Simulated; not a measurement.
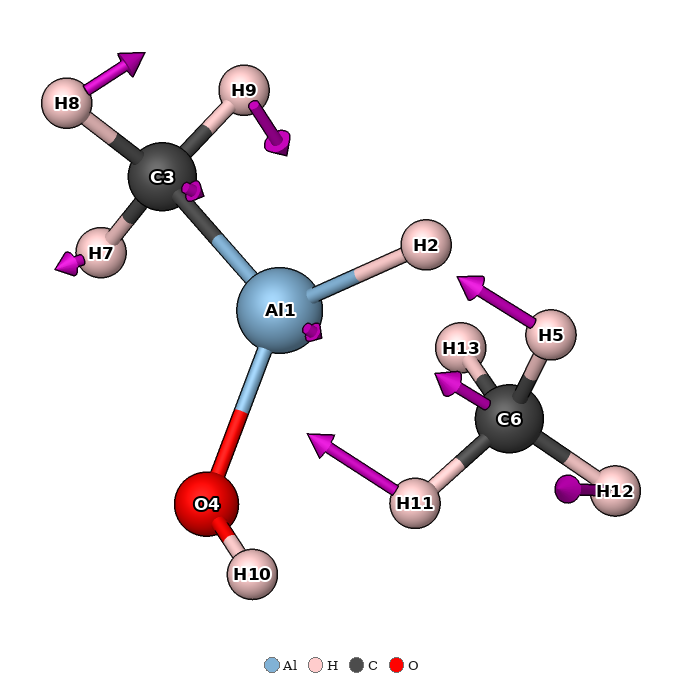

The arrows show one normal mode. Harmonic vibrations computed with RKS PBE0-D4/def2-TZVP at a stationary point of the same level.

Estimate its harmonic wavenumber.

91 cm⁻¹; it is mode 4 of 33 counted from the lowest.

Timing: the PBE0-D4/def2-TZVP vibrational analysis behind this (13 atoms in its input) needed 2.2 min on 4 threads of Arm Neoverse V1. The host was shared, so the time is rough. The program was a development build.
